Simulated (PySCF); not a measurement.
## Geometry relaxation of GeH₄O (part 1 of 2)

The run: geometry relaxation of GeH₄O. Method and program: RKS PBE0-D4/def2-TZVP, density fitting (PySCF 2.14.0).

The geometry is a transition state displaced along its imaginary mode. The reaction was set up to form Ge1–H2 and Ge1–O3 and to break H2–O3 (atoms counted from 1 in the order of the input); sticks are drawn by distance alone.

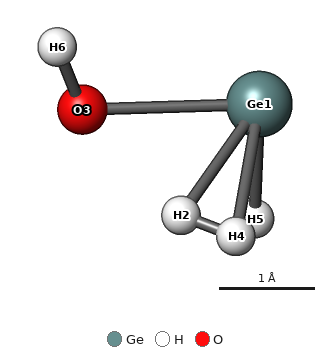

Figure 1. The starting structure (ball-and-stick view, seen at a tilt; atoms are numbered from 1 in the order of the input). Sticks mark near contacts. Bond lengths as drawn: Ge–H 1.60 to 1.94 Å, Ge–O 1.89 Å, H–H 0.64 Å and H–O 0.96 Å.

**Results in brief**

| quantity | value |
| --- | --- |
| outcome | converged |
| total energy | −58621.0231 eV |
| largest force (length of the vector) at the end | 0.011 eV/Å |
| hardware | 4 threads of Oxide Virtual Turin-like, 27 GiB of memory available, shared host |
| wall time | 2.9 min (CPU time 10 min) |
| peak memory | 1.1 GiB |

**The input**
```python
import json, numpy as np
from pyscf import gto, scf, dft, mp, cc
EV, BOHR = 27.211386245988, 0.529177210903
mol = gto.M(atom="""
Ge -0.094741 0.337358 1.044623
H 0.370416 0.498641 -0.744278
O -0.001053 -1.120812 -0.146390
H 0.445323 1.122140 -0.645430
H -1.574267 0.720353 0.574435
H 0.854322 -1.557680 -0.082960
""", basis="def2-tzvp", charge=0, spin=0, max_memory=7225, verbose=0)
def mean_field(mol, dm=None):
    mf = dft.RKS(mol, xc="pbe0").density_fit()
    mf.conv_tol = 1e-9; mf.grids.level = 4
    mf.kernel(dm0=dm)
    if not mf.converged: mf = mf.newton().run(mf.mo_coeff, mf.mo_occ)
    assert mf.converged
    return mf
def d4(mol):
    from pyscf.dispersion.dftd4 import DFTD4Dispersion
    real = gto.M(atom=[(mol.atom_pure_symbol(i), mol.atom_coord(i)) for i in range(6)], unit='B', charge=mol.charge, spin=None, basis='def2-svp', verbose=0)
    r = DFTD4Dispersion(real, xc="pbe0", atm=True).get_dispersion(grad=True); return r["energy"], r["gradient"]
def energy_and_gradient(mol, dm=None):
    mf = mean_field(mol, dm); e, g = d4(mol)
    return mf, (mf.e_tot + e) * EV, (mf.nuc_grad_method().kernel()[:6] + g) * EV / BOHR
out = {}
# rational-function steps on a BFGS-updated Hessian; the first Hessian (eV/A^2) comes from GFN2-xTB
H = np.load("h0.npy"); x = mol.atom_coords(unit="A").ravel(); dm = old = None; trust = 0.2; steps = []
for it in range(90):
    mol.set_geom_(x.reshape(-1, 3), unit="A"); mf, e, g = energy_and_gradient(mol, dm); g = g.ravel(); dm = mf.make_rdm1()
    print(f"relax step {it + 1}: E = {e:.6f} eV, largest force component {abs(g).max():.4f} eV/A", flush=True); steps.append([e, x.reshape(-1, 3).tolist(), (-g).reshape(-1, 3).tolist()])
    if abs(g).max() < 0.008: out['converged'] = True; break
    if old is not None:
        s, z = x - old[0], g - old[1]
        if s @ z > 1e-8: H = H + np.outer(z, z) / (s @ z) - np.outer(H @ s, H @ s) / (s @ H @ s)
        trust = max(0.03, trust / 2) if e > old[2] + 1e-4 else min(0.35, trust * 1.3)
    w, V = np.linalg.eigh(H); w = np.maximum(abs(w), 0.08); f = V.T @ g; M = np.diag(np.append(w, 0.0)); M[-1, :-1] = M[:-1, -1] = f
    dx = V @ (-f / (w - np.linalg.eigvalsh(M)[0])); big = np.linalg.norm(dx.reshape(-1, 3), axis=1).max(); dx *= min(1, trust / big)
    old = (x, g, e); x = x + dx
out.update(energy=e, forces=steps[-1][2], positions=steps[-1][1], steps=steps)
out['s2'] = mf.spin_square()[0]; out['nelec'] = mol.nelec
print(f"Total energy {out['energy']:.6f} eV, <S^2> {out['s2']:.4f}")
json.dump(out, open("out.json", "w"), default=float)
```

Command:
```bash
OMP_NUM_THREADS=4 python run.py
```

**What the program printed**
```
relax step 1: E = -58619.931754 eV, largest force component 7.2599 eV/A
relax step 2: E = -58620.631280 eV, largest force component 2.3480 eV/A
relax step 3: E = -58620.832239 eV, largest force component 0.9951 eV/A
relax step 4: E = -58620.933617 eV, largest force component 0.7542 eV/A
relax step 5: E = -58620.883765 eV, largest force component 1.3371 eV/A
relax step 6: E = -58620.959773 eV, largest force component 1.3936 eV/A
relax step 7: E = -58620.977225 eV, largest force component 0.3572 eV/A
relax step 8: E = -58620.993302 eV, largest force component 0.0879 eV/A
relax step 9: E = -58620.998559 eV, largest force component 0.0898 eV/A
relax step 10: E = -58621.001971 eV, largest force component 0.0723 eV/A
relax step 11: E = -58621.002994 eV, largest force component 0.0507 eV/A
relax step 12: E = -58621.003172 eV, largest force component 0.0243 eV/A
relax step 13: E = -58621.003267 eV, largest force component 0.0160 eV/A
relax step 14: E = -58621.003395 eV, largest force component 0.0284 eV/A
relax step 15: E = -58621.003591 eV, largest force component 0.0492 eV/A
relax step 16: E = -58621.003954 eV, largest force component 0.0562 eV/A
relax step 17: E = -58621.004473 eV, largest force component 0.0703 eV/A
relax step 18: E = -58621.005142 eV, largest force component 0.0439 eV/A
relax step 19: E = -58621.005831 eV, largest force component 0.1156 eV/A
relax step 20: E = -58621.006751 eV, largest force component 0.0290 eV/A
relax step 21: E = -58621.007054 eV, largest force component 0.0850 eV/A
relax step 22: E = -58621.007401 eV, largest force component 0.0422 eV/A
relax step 23: E = -58621.007904 eV, largest force component 0.0345 eV/A
relax step 24: E = -58621.008678 eV, largest force component 0.0395 eV/A
relax step 25: E = -58621.009723 eV, largest force component 0.0731 eV/A
relax step 26: E = -58621.010517 eV, largest force component 0.0983 eV/A
relax step 27: E = -58621.012111 eV, largest force component 0.1987 eV/A
relax step 28: E = -58621.011785 eV, largest force component 0.2400 eV/A
relax step 29: E = -58621.013153 eV, largest force component 0.2144 eV/A
relax step 30: E = -58620.999950 eV, largest force component 0.6359 eV/A
relax step 31: E = -58621.015876 eV, largest force component 0.0810 eV/A
relax step 32: E = -58621.017115 eV, largest force component 0.1933 eV/A
relax step 33: E = -58621.017488 eV, largest force component 0.2300 eV/A
relax step 34: E = -58621.019262 eV, largest force component 0.1180 eV/A
relax step 35: E = -58621.019667 eV, largest force component 0.0644 eV/A
relax step 36: E = -58621.020894 eV, largest force component 0.0760 eV/A
relax step 37: E = -58621.021183 eV, largest force component 0.1277 eV/A
relax step 38: E = -58621.021751 eV, largest force component 0.0446 eV/A
relax step 39: E = -58621.022088 eV, largest force component 0.0372 eV/A
relax step 40: E = -58621.022382 eV, largest force component 0.0230 eV/A
relax step 41: E = -58621.022593 eV, largest force component 0.0254 eV/A
relax step 42: E = -58621.022793 eV, largest force component 0.0395 eV/A
relax step 43: E = -58621.022937 eV, largest force component 0.0234 eV/A
relax step 44: E = -58621.023020 eV, largest force component 0.0146 eV/A
relax step 45: E = -58621.023076 eV, largest force component 0.0078 eV/A
```

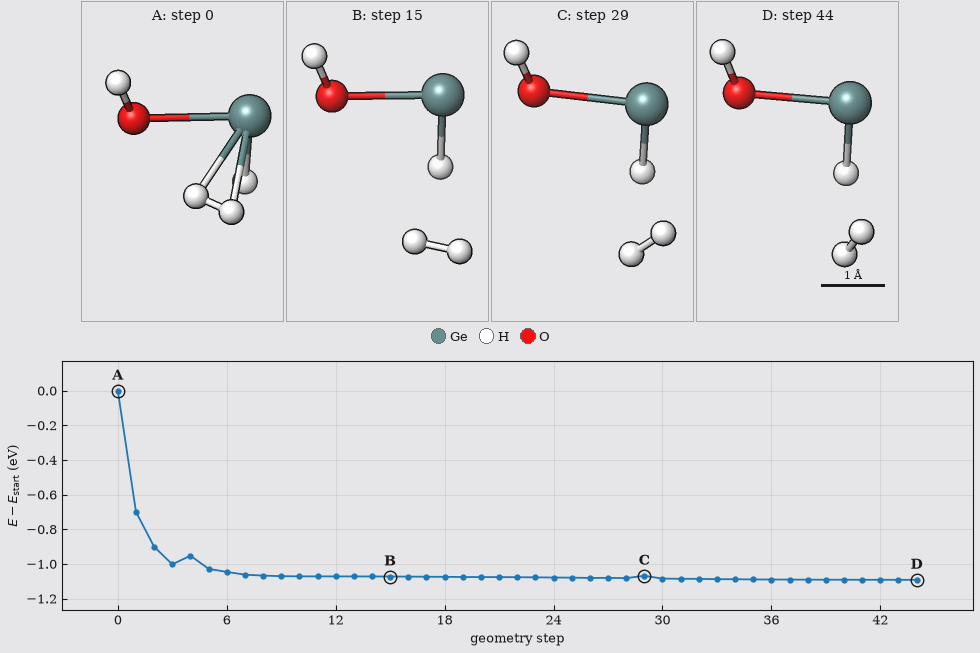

Figure 2. Frames of the relaxation (ball-and-stick view, seen at a tilt) above the curves, on which the letters mark them (the first geometry is step 0 here and step 1 in the log).

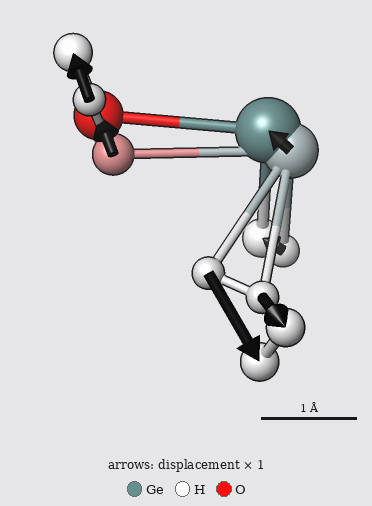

Figure 3. Start (faint) and end (solid) with the displacements as black arrows, at true length (ball-and-stick view, seen at a tilt). The two geometries are laid on each other by the best rigid fit. H2 moves most after the best rigid fit: 1.08 Å. Largest moves by element: H 1.08 Å, O 0.48 Å, Ge 0.32 Å. Among the contacts that change: Ge1–H2 1.855 → 2.626 Å, Ge1–H4 1.940 → 2.612 Å, H2–H4 0.636 → 0.753 Å, Ge1–O3 1.885 → 1.793 Å. After 44 geometry steps the energy has fallen by 1.091 eV. The largest force component goes from 7.3 to 0.0078 eV/Å. (Atoms are counted from 1 in the order of the input.)

```
Total energy -58621.023076 eV, <S^2> 0.0000
```

**Trajectory as extended XYZ (Å, eV, eV/Å), 45 frames, from step=1 to step=45**
```
6
Properties=species:S:1:pos:R:3:forces:R:3 step=1 energy=-58619.93175
Ge   -0.0947    0.3374    1.0446   -0.1654  -0.9784   0.3622
H     0.3704    0.4986   -0.7443   -0.6053  -5.7616  -1.8323
O    -0.0011   -1.1208   -0.1464   -0.1598  -0.4375   0.8166
H     0.4453    1.1221   -0.6454    0.9761   7.2599   0.5456
H    -1.5743    0.7204    0.5744    0.1092  -0.0477  -0.0515
H     0.8543   -1.5577   -0.0830   -0.1559  -0.0350   0.1597
6
Properties=species:S:1:pos:R:3:forces:R:3 step=2 energy=-58620.63128
Ge   -0.0908    0.1945    1.0656   -0.3283   0.6198   0.9924
H     0.3817    0.6148   -0.8459   -0.1278  -1.5515  -0.8738
O    -0.0317   -1.1776   -0.0579    0.0055  -1.1475  -0.3927
H     0.4660    1.3049   -0.7240    0.3559   2.3480   0.1488
H    -1.5443    0.6841    0.5657    0.1697  -0.1232   0.0699
H     0.8185   -1.6208   -0.0034   -0.0758  -0.1455   0.0564
6
Properties=species:S:1:pos:R:3:forces:R:3 step=3 energy=-58620.83224
Ge   -0.1066    0.1797    1.1266    0.1905  -0.9951  -0.4931
H     0.4082    0.7229   -0.9382    0.0488   0.4156  -0.1447
O    -0.0437   -1.2515   -0.0710   -0.1769   0.6726   0.7570
H     0.4991    1.4607   -0.7677    0.0219  -0.0566  -0.1248
H    -1.5509    0.6035    0.6369   -0.1513   0.0307  -0.0708
H     0.7916   -1.7148    0.0158    0.0663  -0.0674   0.0772
6
Properties=species:S:1:pos:R:3:forces:R:3 step=4 energy=-58620.93362
Ge   -0.1048    0.0804    1.1332   -0.0647   0.0838   0.2531
H     0.4204    0.8738   -1.0084    0.0699   0.5258  -0.0374
O    -0.0256   -1.2650   -0.0474    0.4821  -0.7542   0.0972
H     0.5068    1.6084   -0.8158   -0.0179  -0.3289  -0.1270
H    -1.5551    0.5299    0.6331    0.0286   0.0342  -0.0257
H     0.7536   -1.8275    0.1117   -0.4979   0.4390  -0.1601
6
Properties=species:S:1:pos:R:3:forces:R:3 step=5 energy=-58620.88376
Ge   -0.1266   -0.0084    1.1963   -0.1305   1.3311   1.0308
H     0.4400    0.9397   -1.1161    0.0178   0.5489   0.0657
O    -0.0700   -1.3632    0.1101    1.0952  -1.3371  -1.2860
H     0.4956    1.6714   -0.9024   -0.0232  -0.4561  -0.1518
H    -1.6007    0.4148    0.7296   -0.0423  -0.0491   0.1070
H     0.8569   -1.6561   -0.0095   -0.9181  -0.0373   0.2352
6
Properties=species:S:1:pos:R:3:forces:R:3 step=6 energy=-58620.95977
Ge   -0.1176    0.0071    1.1819   -0.1207   0.2258   0.1765
H     0.4086    0.9764   -1.0997    0.0221   0.3508   0.0077
O    -0.0058   -1.3596    0.0356   -1.3936   0.5810  -0.2430
H     0.4688    1.7054   -0.8977   -0.0100  -0.2717  -0.0801
H    -1.5855    0.4478    0.6874    0.1306  -0.1089   0.0161
H     0.8255   -1.7792    0.1018    1.3709  -0.7773   0.1224
6
Properties=species:S:1:pos:R:3:forces:R:3 step=7 energy=-58620.97723
Ge   -0.1110    0.0461    1.1776    0.0898  -0.3572  -0.1508
H     0.3879    0.9943   -1.1016    0.0054   0.1915  -0.0388
O     0.0150   -1.3375    0.0109    0.3189  -0.0360   0.3527
H     0.4379    1.7219   -0.9091    0.0004  -0.1125  -0.0336
H    -1.5876    0.3885    0.6956   -0.0731   0.0634  -0.0512
H     0.8482   -1.8176    0.1333   -0.3419   0.2505  -0.0790
6
Properties=species:S:1:pos:R:3:forces:R:3 step=8 energy=-58620.99330
Ge   -0.0967    0.0169    1.1913   -0.0108  -0.0314   0.0282
H     0.3781    1.0262   -1.1416   -0.0004   0.0879  -0.0507
O     0.0019   -1.3714    0.0549   -0.0830   0.0262   0.0275
H     0.4334    1.7503   -0.9501    0.0081  -0.0369  -0.0038
H    -1.5700    0.4044    0.7055    0.0112  -0.0055  -0.0076
H     0.8386   -1.8324    0.1433    0.0739  -0.0405   0.0065
6
Properties=species:S:1:pos:R:3:forces:R:3 step=9 energy=-58620.99856
Ge   -0.1057   -0.0297    1.2127   -0.0417   0.0898   0.0751
H     0.3801    1.0858   -1.1656    0.0008   0.0857  -0.0281
O    -0.0062   -1.3965    0.0606   -0.0565  -0.0507  -0.0629
H     0.4374    1.8044   -0.9561    0.0077  -0.0564  -0.0042
H    -1.5653    0.3879    0.7047    0.0248  -0.0177   0.0133
H     0.8281   -1.8624    0.1466    0.0642  -0.0511   0.0067
6
Properties=species:S:1:pos:R:3:forces:R:3 step=10 energy=-58621.00197
Ge   -0.1108   -0.0688    1.2341   -0.0084   0.0723   0.0630
H     0.3723    1.1546   -1.2022   -0.0026   0.0620  -0.0143
O    -0.0016   -1.4230    0.0687   -0.0233  -0.0629  -0.0640
H     0.4256    1.8677   -0.9759    0.0063  -0.0516   0.0008
H    -1.5700    0.3417    0.7258   -0.0015  -0.0042   0.0049
H     0.8335   -1.8904    0.1488    0.0291  -0.0159   0.0093
6
Properties=species:S:1:pos:R:3:forces:R:3 step=11 energy=-58621.00299
Ge   -0.1217   -0.1002    1.2487   -0.0180   0.0073  -0.0157
H     0.3718    1.2037   -1.2252   -0.0039   0.0507  -0.0051
O     0.0024   -1.4444    0.0671    0.0166   0.0012   0.0083
H     0.4223    1.9116   -0.9839    0.0054  -0.0501   0.0021
H    -1.5798    0.3117    0.7334    0.0183  -0.0144   0.0084
H     0.8417   -1.9059    0.1510   -0.0184   0.0056   0.0014
6
Properties=species:S:1:pos:R:3:forces:R:3 step=12 energy=-58621.00317
Ge   -0.1191   -0.0987    1.2498    0.0154   0.0043   0.0078
H     0.3683    1.2205   -1.2465   -0.0093  -0.0136  -0.0243
O     0.0048   -1.4507    0.0787    0.0033  -0.0137  -0.0043
H     0.4173    1.9263   -1.0049    0.0082   0.0105   0.0240
H    -1.5828    0.2911    0.7439   -0.0204   0.0093  -0.0046
H     0.8450   -1.9101    0.1605    0.0027   0.0033   0.0009
6
Properties=species:S:1:pos:R:3:forces:R:3 step=13 energy=-58621.00327
Ge   -0.1268   -0.1012    1.2490    0.0040  -0.0009  -0.0061
H     0.3741    1.2228   -1.2464   -0.0075   0.0128  -0.0142
O     0.0049   -1.4513    0.0757   -0.0011   0.0010   0.0026
H     0.4230    1.9280   -1.0004    0.0063  -0.0160   0.0145
H    -1.5892    0.2896    0.7362   -0.0049   0.0019  -0.0005
H     0.8461   -1.9085    0.1601    0.0032   0.0014   0.0030
6
Properties=species:S:1:pos:R:3:forces:R:3 step=14 energy=-58621.00339
Ge   -0.1386   -0.0990    1.2443   -0.0091  -0.0004  -0.0155
H     0.3848    1.2226   -1.2506   -0.0069   0.0252  -0.0085
O     0.0014   -1.4522    0.0749    0.0039   0.0092   0.0070
H     0.4363    1.9260   -0.9989    0.0050  -0.0284   0.0094
H    -1.5987    0.2925    0.7211    0.0115  -0.0065   0.0035
H     0.8438   -1.9064    0.1650   -0.0047   0.0011   0.0033
6
Properties=species:S:1:pos:R:3:forces:R:3 step=15 energy=-58621.00359
Ge   -0.1516   -0.0945    1.2369   -0.0158   0.0009  -0.0183
H     0.3983    1.2220   -1.2592   -0.0057   0.0461   0.0016
O    -0.0056   -1.4526    0.0738    0.0063   0.0121   0.0088
H     0.4555    1.9218   -0.9969    0.0026  -0.0492   0.0001
H    -1.6101    0.2954    0.7057    0.0205  -0.0099   0.0044
H     0.8373   -1.9047    0.1697   -0.0082   0.0000   0.0026
```
